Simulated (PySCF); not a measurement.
## Electronic structure of H11NOSi4 in real space

Input file:

```
{"job": {"kind": "uv", "xc": "PBE0", "basis": "def2-SVPD", "nstates": 8, "ntriplets": 3}, "charge": 0, "multiplicity": 1}
N      0.031680     1.796613    -0.701163
Si    -0.252533     0.157335    -1.165074
O     -1.842008    -0.083172    -0.902645
Si    -3.153490    -0.423105    -0.028657
Si     1.048093    -1.121553     0.237775
Si     2.844751    -0.035509     1.217592
H     -0.648106     2.493930    -0.961473
H      0.959082     2.180171    -0.776692
H     -0.197392    -0.088076    -2.616294
H     -3.223548     0.504394     1.100385
H     -3.031189    -1.806479     0.431565
H     -4.267450    -0.248490    -0.957863
H      0.242493    -1.765334     1.294569
H      1.570734    -2.284197    -0.510670
H      3.441331    -0.729311     2.362668
H      3.948119     0.152377     0.265801
H      2.522436     1.312436     1.700267
```

Run with:

```sh
OMP_NUM_THREADS=1 python probes_run.py task.json out
```

Geometry: GFN2-xTB.

Theory: PySCF 2.14.0, PBE0/def2-SVPD, SCF density, gas phase.

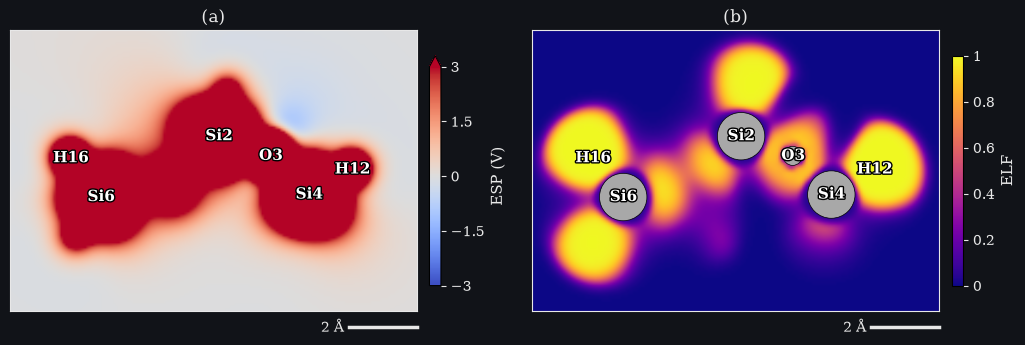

Figure 1. (a) electrostatic potential; (b) ELF on the plane of atoms Si2, O3 and Si4. Grey discs cover the atomic cores in the ELF map.

Read the bonding off the picture.

- The plane passes through Si, O and H nuclei.
- Si–O (1.61 Å): the ELF peaks at about 0.85 between the atoms, as expected for a polar covalent bond.
- Si–H (1.46 Å): the ELF climbs to about 1 towards the hydrogen, as it does in any bond to H.
- The ELF also peaks beside O3, away from the bonds: lone-pair regions.
- In this plane, outside the dense part of the molecule, the potential is most negative (−0.9 V) near O3.

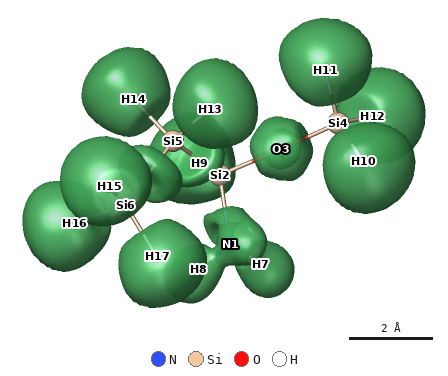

Figure 2. Isosurface of the electron localisation function at 0.8 (green), seen at a tilt. Only the valence region is drawn (cores and ρ < 0.01 e/Å³ removed).

Describe the localisation domains.

The surface consists of two regions between bonded Si–Si atoms (shared pairs), nine regions around hydrogen nuclei, one region wrapped around O (its lone pairs, merged into a ring or cap) and one joined region spread over several atoms (H, N), in which their bonds and any lone pairs are merged. Along the contacts the grid gives the following. Si–N (1.73 Å): the ELF peaks at about 0.90 between the atoms; a shared but strongly polarised pair.

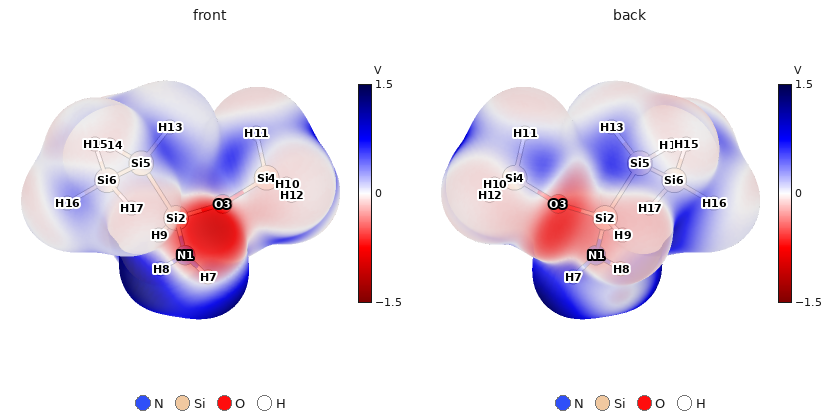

Figure 3. The electrostatic potential painted on the density surface at 0.001 e/bohr³, seen from the front and from behind; the colour scale runs from red (negative) to blue (positive).

Describe the electrostatic potential map.

The most negative region (about −0.9 V, or −21 kcal/mol for a unit charge) lies over N1, the most positive (about +1.4 V, or +32 kcal/mol for a unit charge) over H7 and H8.

How polar is the molecule by this calculation?

Its dipole moment is 1.04 D.

Time and hardware: the TDDFT PBE0/def2-SVPD run behind this (17 atoms in its input) took 2.1 min of wall time on one thread of Intel Xeon at 2.5 GHz, with a peak memory of 0.93 GiB. The host was shared, so the time is rough.
